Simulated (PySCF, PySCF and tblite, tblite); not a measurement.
# C₆H₈N₂: telling isomers apart by computed NMR, part 3 of 4

PySCF and tblite. Atoms count from 0. The steps go on from the part before.

## 10. Shieldings, isomer B, conformer 2: PBE0/pcSseg-1

Job settings and geometry (Å):

```
{"job": {"xc": "PBE0", "basis": "pcSseg-1", "kind": "nmr", "pop": false}, "charge": 0, "multiplicity": 1}
C     -1.503584    -1.062060    -0.292980
C     -0.852443     0.314237    -0.125676
C     -0.951476     0.730757     1.256341
N     -1.028548     1.034037     2.355033
C      0.630084     0.324213    -0.577703
C      1.549712    -0.494890     0.332948
C      1.093329     1.694694    -0.624506
N      1.449160     2.779455    -0.665334
H     -1.034304    -1.797048     0.356378
H     -1.416111    -1.394646    -1.325230
H     -2.558760    -1.007263    -0.034666
H     -1.402509     1.047414    -0.731199
H      0.677080    -0.073536    -1.600143
H      1.476785    -0.145727     1.361188
H      2.582543    -0.392830     0.006070
H      1.281444    -1.547864     0.298068
```

The program printed:

```text
coarse grid: 13600 points
cycle   1  E = -342.3353105742  dE =  1.020e+00  |g| = 6.090e-01  |ddm| = 3.607e+00
cycle   2  E = -342.0217693839  dE =  3.135e-01  |g| = 1.354e+00  |ddm| = 1.623e+00
cycle   3  E = -342.4229076087  dE = -4.011e-01  |g| = 1.378e-01  |ddm| = 1.106e+00
cycle   4  E = -342.4271481299  dE = -4.241e-03  |g| = 4.523e-02  |ddm| = 1.289e-01
cycle   5  E = -342.4276084525  dE = -4.603e-04  |g| = 9.533e-03  |ddm| = 4.563e-02
cycle   6  E = -342.4276290306  dE = -2.058e-05  |g| = 2.870e-03  |ddm| = 1.102e-02
cycle   7  E = -342.4276299032  dE = -8.727e-07  |g| = 2.030e-03  |ddm| = 3.059e-03
final grid: 132208 points
cycle   8  E = -342.4745917387  dE = -4.456e-05  |g| = 8.707e-03  |ddm| = 3.550e-02
cycle   9  E = -342.4745733534  dE =  1.839e-05  |g| = 1.276e-02  |ddm| = 1.590e-02
cycle  10  E = -342.4746076990  dE = -3.435e-05  |g| = 3.478e-03  |ddm| = 1.002e-02
cycle  11  E = -342.4746102758  dE = -2.577e-06  |g| = 3.496e-04  |ddm| = 2.471e-03
cycle  12  E = -342.4746103009  dE = -2.515e-08  |g| = 1.126e-04  |ddm| = 3.979e-04
cycle  13  E = -342.4746103018  dE = -8.781e-10  |g| = 9.903e-05  |ddm| = 1.380e-04
cycle  14  E = -342.4746103038  dE = -2.048e-09  |g| = 1.233e-05  |ddm| = 7.439e-05
cycle  15  E = -342.4746103039  dE = -3.376e-11  |g| = 2.288e-06  |ddm| = 1.370e-05
converged SCF energy = -342.4746103039

GIAO shielding tensors (ppm)
atom      isotropic    diamagn.    paramagn.     s11        s22        s33       span
  0 C      167.758     245.693     -77.935    149.730    164.981    188.564     38.834
  1 C      155.703     248.339     -92.636    144.526    155.463    167.121     22.596
  2 C       63.177     262.223    -199.046    -55.812    -47.826    293.170    348.982
  3 N      -39.874     340.298    -380.172   -215.393   -196.920    292.691    508.084
  4 C      157.646     247.402     -89.756    147.335    154.879    170.726     23.391
  5 C      171.846     247.101     -75.255    161.677    166.637    187.225     25.548
  6 C       61.423     260.621    -199.198    -60.877    -50.407    295.551    356.428
  7 N      -35.311     340.222    -375.532   -205.677   -189.076    288.820    494.497
  8 H       30.227      29.802       0.426     25.865     29.806     35.011      9.145
  9 H       30.802      29.368       1.435     26.086     28.300     38.021     11.935
 10 H       30.039      28.017       2.022     25.480     27.545     37.092     11.613
 11 H       28.762      30.167      -1.405     25.443     26.880     33.962      8.519
 12 H       29.408      30.446      -1.038     25.659     27.810     34.756      9.096
 13 H       29.865      30.386      -0.521     25.569     29.331     34.694      9.126
 14 H       30.222      28.607       1.615     25.636     27.825     37.206     11.570
 15 H       30.462      30.364       0.098     25.204     29.317     36.865     11.661
```

It took 30 s on 1 thread of Arm Neoverse N1, shared host; peak memory 1.2 GiB.

This run: HOMO -9.56 eV, LUMO 0.20 eV; dipole 5.94 D.

## 11. The ensemble, isomer B: properties at PBE0/pcSseg-1

Job settings and geometry (Å):

```
{"job": {"study": "conf", "smiles": "C[C@H](C#N)[C@@H](C)C#N", "search": {"seed": 1883, "n_embed": 200, "ff_keep": 30, "window": 2.5, "nmax": 7, "temps": [250, 298.15, 350], "t_ref": 298.15, "order": 0.001}, "level": {"nmr": {"xc": "PBE0", "basis": "pcSseg-1"}}, "kind": "conf"}, "charge": 0, "multiplicity": 1}
C     -1.886689     0.503806     0.148354
C     -0.599996    -0.292197     0.391992
C     -0.805230    -1.665330    -0.011122
N     -0.976512    -2.742746    -0.351342
C      0.599097     0.292966    -0.393424
C      1.886021    -0.502530    -0.149734
C      0.803811     1.666218     0.009716
N      0.974559     2.743768     0.349666
H     -1.750046     1.536474     0.462676
H     -2.710767     0.072000     0.712294
H     -2.149364     0.491774    -0.908182
H     -0.360573    -0.285487     1.463141
H      0.359482     0.286234    -1.464557
H      2.709865    -0.070523    -0.713780
H      1.749851    -1.535286    -0.463819
H      2.148893    -0.490195     0.906712
```

The program printed:

```text
conformer  sym    E(xTB)   E(DFT)   G(298.15 K)  weight  dipole/D
    1     Ci      0.000    0.000    0.000   0.8732    0.002
    2     C1      1.307    1.595    1.143   0.1268    5.940

mean shielding (ppm) by class
class atoms           250 K   298.15 K      350 K
  0 C  0,5          166.533    166.701    166.882
  1 C  1,4          155.489     155.55    155.615
  2 C  2,6           61.878     61.899     61.923
  3 N  3,7          -37.386    -37.397    -37.408
  4 H  8,9,10        30.097     30.106     30.115
  5 H  11,12         29.371     29.356      29.34
```

The search (ETKDG and KDG, MMFF94s, GFN2-xTB) embedded 200 structures, kept 2 distinct ones after the force field and 2 after xTB; 2 were carried on (window 2.5 kcal/mol at the search's own energies). Energies: PBE0/pcSseg-1 with D3(BJ).

Conformer by conformer (298 K):

```tsv
no.	group	mirror pair	ΔE xTB	ΔE DFT	ΔG	weight (%)	μ (D)	C0–C1–C4–C5 (°)	A, B, C (GHz)
1	Ci	no	0.00	0.00	0.00	87.3	0.00	180	3.59, 1.47, 1.10
2	C1	yes	1.31	1.59	1.14	12.7	5.94	-68	2.66, 1.67, 1.38
```

Energies in kcal/mol. ΔG holds xTB vibrations and rotation, symmetry numbers and mirror pairs.

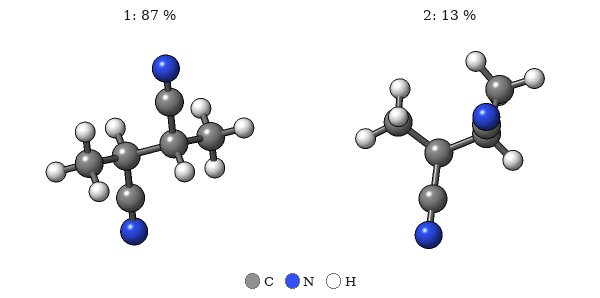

Conformers, most populated first.

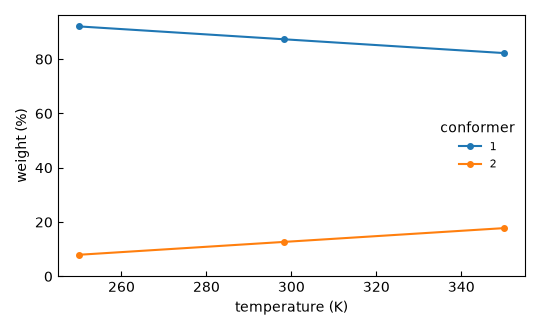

Weights against temperature.

How the weights hang on the way they are made:

```tsv
scheme	1	2	mean μ (D)
DFT free energy	87	13	0.76
DFT energy, symmetry counted	88	12	0.71
DFT energy alone	94	6	0.38
xTB energy, symmetry counted	82	18	1.07
xTB free energy	81	19	1.14
lowest conformer only	100	0	0.00
equal weights	50	50	2.97
conformers found from three starts alone	0	100	5.94
```

Shifts against references run at the same level ($^{15}$N NH3 267.7, $^{1}$H TMS 31.72, $^{13}$C TMS 186.9 ppm of shielding), by class of atoms, at 298 K:

```tsv
atoms	environment	no. 1	no. 2	average
C2, C6	nitrile carbon	125.1	124.6	125.0
C1, C4	sp3 CH α to a nitrile	31.5	30.2	31.4
C0, C5	methyl carbon	20.7	17.1	20.2
H11, H12	hydrogen on an sp3 CH α to a nitrile	2.32	2.63	2.36
H8, H9, H10 and 3 more	hydrogen on a methyl carbon	1.63	1.45	1.61
N3, N7	nitrile nitrogen	305.1	305.3	305.1
```

Effective distances for nuclear Overhauser effects, ⟨r⁻⁶⟩^(−1/6) over all pairs of two classes (Å): H8···H11 2.74.

## 12. Shieldings, isomer A, conformer 1: wB97X-D/pcSseg-1 in acetonitrile

Job settings and geometry (Å):

```
{"job": {"xc": "wB97X-D", "basis": "pcSseg-1", "solvent": "acetonitrile", "kind": "nmr", "pop": false}, "charge": 0, "multiplicity": 1}
C      1.885104     0.486132     0.366448
C      0.685621    -0.435263     0.123708
C      0.708206    -0.913407    -1.241943
N      0.726524    -1.292422    -2.319409
C     -0.657809     0.278771     0.407474
C     -1.853846    -0.661431     0.228301
C     -0.801410     1.420704    -0.469721
N     -0.915142     2.323207    -1.160745
H      2.814445    -0.038590     0.155353
H      1.899697     0.816642     1.403306
H      1.827960     1.361076    -0.278558
H      0.753910    -1.311356     0.781876
H     -0.635163     0.654786     1.438731
H     -1.775623    -1.502221     0.914900
H     -2.783729    -0.133646     0.429062
H     -1.886345    -1.044036    -0.790194
```

The program printed:

```text
coarse grid: 13600 points
cycle   1  E = -342.6230317161  dE =  1.238e+00  |g| = 6.757e-01  |ddm| = 3.550e+00
cycle   2  E = -342.5069907042  dE =  1.160e-01  |g| = 1.049e+00  |ddm| = 1.323e+00
cycle   3  E = -342.7342200407  dE = -2.272e-01  |g| = 4.418e-02  |ddm| = 6.881e-01
cycle   4  E = -342.7346774121  dE = -4.574e-04  |g| = 2.685e-02  |ddm| = 7.477e-02
cycle   5  E = -342.7348472008  dE = -1.698e-04  |g| = 3.491e-03  |ddm| = 2.502e-02
cycle   6  E = -342.7348512800  dE = -4.079e-06  |g| = 1.234e-03  |ddm| = 7.560e-03
final grid: 132208 points
cycle   7  E = -342.7853418695  dE = -2.157e-04  |g| = 5.420e-03  |ddm| = 4.933e-02
cycle   8  E = -342.7853411436  dE =  7.259e-07  |g| = 6.087e-03  |ddm| = 8.698e-03
cycle   9  E = -342.7853483300  dE = -7.186e-06  |g| = 1.302e-03  |ddm| = 4.155e-03
cycle  10  E = -342.7853486692  dE = -3.393e-07  |g| = 3.498e-04  |ddm| = 1.352e-03
cycle  11  E = -342.7853487019  dE = -3.262e-08  |g| = 4.405e-05  |ddm| = 3.376e-04
cycle  12  E = -342.7853487026  dE = -7.241e-10  |g| = 2.166e-05  |ddm| = 1.152e-04
converged SCF energy = -342.7853487026

GIAO shielding tensors (ppm)
atom      isotropic    diamagn.    paramagn.     s11        s22        s33       span
  0 C      166.937     245.938     -79.001    151.956    161.322    187.532     35.576
  1 C      155.924     248.897     -92.973    142.925    156.645    168.202     25.277
  2 C       55.927     263.242    -207.314    -65.415    -60.029    293.225    358.640
  3 N      -15.649     343.526    -359.175   -179.353   -165.883    298.290    477.643
  4 C      155.918     248.897     -92.978    142.918    156.638    168.199     25.280
  5 C      166.936     245.934     -78.998    151.946    161.322    187.538     35.592
  6 C       55.918     263.242    -207.325    -65.434    -60.041    293.227    358.661
  7 N      -15.669     343.523    -359.193   -179.373   -165.915    298.280    477.653
  8 H       30.023      27.968       2.055     25.286     27.564     37.217     11.931
  9 H       30.281      29.093       1.188     25.710     27.595     37.539     11.829
 10 H       30.026      30.173      -0.147     25.805     29.770     34.502      8.697
 11 H       28.827      30.450      -1.623     25.271     26.753     34.457      9.186
 12 H       28.827      30.449      -1.622     25.271     26.754     34.456      9.185
 13 H       30.283      29.094       1.188     25.712     27.597     37.540     11.828
 14 H       30.022      27.966       2.056     25.286     27.565     37.217     11.930
 15 H       30.026      30.171      -0.145     25.806     29.770     34.504      8.698
```

Run time: 39 s. Hardware: 1 thread of Arm Neoverse N1, shared host; peak memory 1.1 GiB.

This run: HOMO -11.43 eV, LUMO 2.03 eV; dipole 7.93 D.

## 13. Single-point energy, isomer A, conformer 1: LC-wPBE/6-311G** in acetonitrile

The job, as its differences from that of step 12:

```diff
@@ -1,2 +1,2 @@
-{"job": {"xc": "wB97X-D", "basis": "pcSseg-1", "solvent": "acetonitrile", "kind": "nmr", "pop": false}, "charge": 0, "multiplicity": 1}
+{"job": {"xc": "LC-wPBE", "basis": "6-311G**", "solvent": "acetonitrile", "kind": "sp"}, "charge": 0, "multiplicity": 1}
 C      1.885104     0.486132     0.366448
```

The program printed:

```text
coarse grid: 13600 points
cycle   1  E = -342.6801313606  dE =  1.384e+00  |g| = 7.245e-01  |ddm| = 3.259e+00
cycle   2  E = -342.6037743805  dE =  7.636e-02  |g| = 1.027e+00  |ddm| = 1.305e+00
cycle   3  E = -342.8108303592  dE = -2.071e-01  |g| = 4.712e-02  |ddm| = 6.404e-01
cycle   4  E = -342.8115570640  dE = -7.267e-04  |g| = 2.408e-02  |ddm| = 9.255e-02
cycle   5  E = -342.8116946840  dE = -1.376e-04  |g| = 5.104e-03  |ddm| = 2.610e-02
cycle   6  E = -342.8117037332  dE = -9.049e-06  |g| = 1.041e-03  |ddm| = 9.922e-03
final grid: 132208 points
cycle   7  E = -342.7927556049  dE = -7.574e-05  |g| = 4.517e-03  |ddm| = 3.632e-02
cycle   8  E = -342.7927585745  dE = -2.970e-06  |g| = 2.358e-03  |ddm| = 5.489e-03
cycle   9  E = -342.7927597687  dE = -1.194e-06  |g| = 5.623e-04  |ddm| = 1.660e-03
cycle  10  E = -342.7927598178  dE = -4.906e-08  |g| = 3.612e-04  |ddm| = 7.413e-04
cycle  11  E = -342.7927598392  dE = -2.145e-08  |g| = 7.628e-05  |ddm| = 2.678e-04
cycle  12  E = -342.7927598407  dE = -1.498e-09  |g| = 1.327e-05  |ddm| = 1.086e-04
cycle  13  E = -342.7927598408  dE = -8.004e-11  |g| = 3.241e-06  |ddm| = 3.542e-05
converged SCF energy = -342.7927598408
```

It took 20 s on 1 thread of Arm Neoverse N1, shared host; peak memory 1 GiB.

In short: HOMO -12.24 eV, LUMO 2.63 eV; dipole 7.78 D.

## 14. Shieldings, isomer A, conformer 2: wB97X-D/pcSseg-1 in acetonitrile

Job settings and geometry (Å):

```
{"job": {"xc": "wB97X-D", "basis": "pcSseg-1", "solvent": "acetonitrile", "kind": "nmr", "pop": false}, "charge": 0, "multiplicity": 1}
C      1.600176     0.309806     0.365069
C      0.605792    -0.751303    -0.116746
C      0.750493    -0.951557    -1.541049
N      0.852358    -1.095922    -2.670054
C     -0.871208    -0.389418     0.191239
C     -1.314484     0.930089    -0.448654
C     -1.047438    -0.325952     1.624709
N     -1.169255    -0.268093     2.759491
H      1.439308     0.513349     1.421868
H      1.487732     1.234320    -0.196188
H      2.618903    -0.047053     0.229640
H      0.834404    -1.705519     0.376749
H     -1.508121    -1.201044    -0.185834
H     -0.792769     1.774600    -0.004611
H     -1.111120     0.907962    -1.517502
H     -2.382370     1.074678    -0.299538
```

The program printed:

```text
coarse grid: 13600 points
cycle   1  E = -342.6223461712  dE =  1.240e+00  |g| = 6.656e-01  |ddm| = 3.590e+00
cycle   2  E = -342.5178661050  dE =  1.045e-01  |g| = 1.013e+00  |ddm| = 1.316e+00
cycle   3  E = -342.7312335076  dE = -2.134e-01  |g| = 4.297e-02  |ddm| = 6.794e-01
cycle   4  E = -342.7316602775  dE = -4.268e-04  |g| = 2.725e-02  |ddm| = 7.503e-02
cycle   5  E = -342.7318353230  dE = -1.750e-04  |g| = 3.306e-03  |ddm| = 2.569e-02
cycle   6  E = -342.7318392181  dE = -3.895e-06  |g| = 1.007e-03  |ddm| = 7.439e-03
final grid: 132208 points
cycle   7  E = -342.7840801855  dE = -1.914e-04  |g| = 5.802e-03  |ddm| = 4.808e-02
cycle   8  E = -342.7840790344  dE =  1.151e-06  |g| = 6.738e-03  |ddm| = 9.116e-03
cycle   9  E = -342.7840878240  dE = -8.790e-06  |g| = 1.168e-03  |ddm| = 4.369e-03
cycle  10  E = -342.7840880975  dE = -2.736e-07  |g| = 4.333e-04  |ddm| = 1.289e-03
cycle  11  E = -342.7840881488  dE = -5.130e-08  |g| = 4.256e-05  |ddm| = 4.511e-04
cycle  12  E = -342.7840881498  dE = -9.485e-10  |g| = 1.194e-05  |ddm| = 1.297e-04
converged SCF energy = -342.7840881498

GIAO shielding tensors (ppm)
atom      isotropic    diamagn.    paramagn.     s11        s22        s33       span
  0 C      171.705     247.307     -75.602    159.236    168.351    187.527     28.291
  1 C      158.694     249.695     -91.001    146.374    158.981    170.727     24.354
  2 C       55.915     261.340    -205.425    -67.850    -59.568    295.162    363.012
  3 N      -14.238     343.170    -357.409   -178.432   -160.962    296.680    475.112
  4 C      158.674     249.697     -91.023    146.376    158.949    170.696     24.320
  5 C      171.680     247.305     -75.625    159.216    168.322    187.502     28.286
  6 C       55.915     261.347    -205.432    -67.851    -59.563    295.159    363.010
  7 N      -14.285     343.164    -357.448   -178.503   -161.028    296.677    475.180
  8 H       30.244      30.803      -0.560     25.001     29.310     36.420     11.419
  9 H       30.228      30.488      -0.260     26.050     29.434     35.199      9.149
 10 H       30.119      28.548       1.571     25.537     27.470     37.350     11.813
 11 H       28.590      29.598      -1.008     24.917     26.481     34.373      9.457
 12 H       28.587      29.595      -1.008     24.913     26.478     34.370      9.457
 13 H       30.227      30.484      -0.257     26.050     29.433     35.199      9.149
 14 H       30.236      30.797      -0.561     24.992     29.307     36.408     11.416
 15 H       30.118      28.545       1.573     25.536     27.470     37.347     11.811
```

It took 39 s on 1 thread of Arm Neoverse N1, shared host; peak memory 1.1 GiB.

This run: HOMO -11.35 eV, LUMO 2.03 eV; dipole 0.88 D.

## 15. Single-point energy, isomer A, conformer 2: LC-wPBE/6-311G** in acetonitrile

The job, as its differences from that of step 14:

```diff
@@ -1,2 +1,2 @@
-{"job": {"xc": "wB97X-D", "basis": "pcSseg-1", "solvent": "acetonitrile", "kind": "nmr", "pop": false}, "charge": 0, "multiplicity": 1}
+{"job": {"xc": "LC-wPBE", "basis": "6-311G**", "solvent": "acetonitrile", "kind": "sp"}, "charge": 0, "multiplicity": 1}
 C      1.600176     0.309806     0.365069
```

The program printed:

```text
coarse grid: 13600 points
cycle   1  E = -342.6809690116  dE =  1.384e+00  |g| = 7.161e-01  |ddm| = 3.284e+00
cycle   2  E = -342.6146201062  dE =  6.635e-02  |g| = 9.935e-01  |ddm| = 1.333e+00
cycle   3  E = -342.8096937490  dE = -1.951e-01  |g| = 4.561e-02  |ddm| = 6.435e-01
cycle   4  E = -342.8104038893  dE = -7.101e-04  |g| = 2.268e-02  |ddm| = 9.270e-02
cycle   5  E = -342.8105265182  dE = -1.226e-04  |g| = 5.103e-03  |ddm| = 2.595e-02
cycle   6  E = -342.8105352928  dE = -8.775e-06  |g| = 9.192e-04  |ddm| = 9.868e-03
final grid: 132208 points
cycle   7  E = -342.7917351021  dE = -7.630e-05  |g| = 4.595e-03  |ddm| = 3.477e-02
cycle   8  E = -342.7917379834  dE = -2.881e-06  |g| = 2.512e-03  |ddm| = 5.030e-03
cycle   9  E = -342.7917393321  dE = -1.349e-06  |g| = 5.564e-04  |ddm| = 1.724e-03
cycle  10  E = -342.7917393911  dE = -5.902e-08  |g| = 3.302e-04  |ddm| = 7.225e-04
cycle  11  E = -342.7917394144  dE = -2.325e-08  |g| = 8.336e-05  |ddm| = 2.461e-04
cycle  12  E = -342.7917394161  dE = -1.680e-09  |g| = 1.140e-05  |ddm| = 1.166e-04
cycle  13  E = -342.7917394161  dE = -5.434e-11  |g| = 2.486e-06  |ddm| = 3.272e-05
converged SCF energy = -342.7917394161
```

Wall time 21 s (1 thread of Arm Neoverse N1, shared host); peak memory 1 GiB.

This run: HOMO -12.15 eV, LUMO 2.74 eV; dipole 0.79 D.

[end of part 3 of 4]
